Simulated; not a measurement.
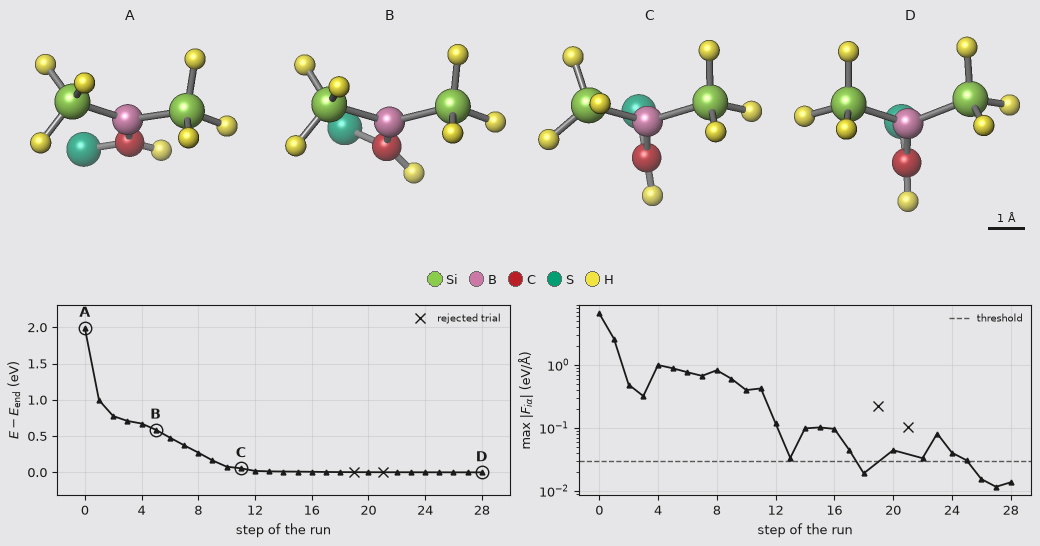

Frames of a relaxation of CH$_{7}$BSSi$_{2}$ (coarse preliminary run), marked on the history of the run. The picture is a ball-and-stick view, seen from a free direction.

The start comes from a force field.

Method: RKS PBE-D4/def2-SVP. Settings: force threshold 0.03 eV/Å; at most 200 steps.

### Describe the path.

The energy falls by 1.993 eV in 26 accepted moves (28 points after the start). Largest force component: 6.6 eV/Å at the start, 0.014 eV/Å at the end. The line search rejected the trial steps at points 19, 21 of the run, counted from 0. The forces were under the threshold at step 18 (counted from 0), but the run went on from there. An H atom moves most after the best rigid fit: 1.86 Å. Largest moves by element: H 1.86 Å, S 1.33 Å, C 0.71 Å, Si 0.42 Å, B 0.13 Å. Some distances before and after: B–S 2.638 → 2.203 Å, C–S 1.486 → 1.662 Å, B–Si 1.911 → 2.030 Å, B–C 1.605 → 1.502 Å. Among the angles between lasting bonds that change: B–C–S 117.1° → 88.1°, B–C–H 121.7° → 144.7°, Si–B–C 127.6° → 121.0°. Among other motions, groups turn about B–C by about 90°, B–Si by about 80°, B–Si by about 20°. From step 0 to 5: S and H atoms move most (0.70 Å), energy −1.405 eV. From step 5 to 11: the S atom moves most (1.07 Å), energy −0.532 eV. From step 11 to 28: H atoms move most (0.84 Å), energy −0.056 eV.

```
step  E − E(0), eV  largest force component, eV/Å      note
   0        0.0000                         6.5892          
   1       -0.9976                         2.6135          
   2       -1.2165                         0.4885          
   3       -1.2838                         0.3209          
   4       -1.3196                         0.9989          
   5       -1.4051                         0.8869          
   6       -1.5139                         0.7671          
   7       -1.6195                         0.6720          
   8       -1.7203                         0.8250          
   9       -1.8281                         0.6043          
  10       -1.9148                         0.3991          
  11       -1.9367                         0.4243          
  12       -1.9733                         0.1186          
  13       -1.9795                         0.0334          
  14       -1.9819                         0.0984          
  15       -1.9832                         0.1020          
  16       -1.9854                         0.0967          
  17       -1.9878                         0.0452          
  18       -1.9896                         0.0190          
  19       -1.9876                         0.2249  rejected
  20       -1.9910                         0.0444          
  21       -1.9908                         0.1036  rejected
  22       -1.9917                         0.0331          
  23       -1.9918                         0.0815          
  24       -1.9924                         0.0405          
  25       -1.9925                         0.0307          
  26       -1.9928                         0.0154          
  27       -1.9930                         0.0116          
  28       -1.9931                         0.0137
```

Timing: the run behind this (12 atoms in its input) took 42 s (wall time) on 4 threads of Arm Neoverse V1. Command: `dft run in.yaml --threads 4 --pin off --events-out ev --progress --plain --max-ram 10444MiB`. The host was shared with other jobs. The program was a development build.
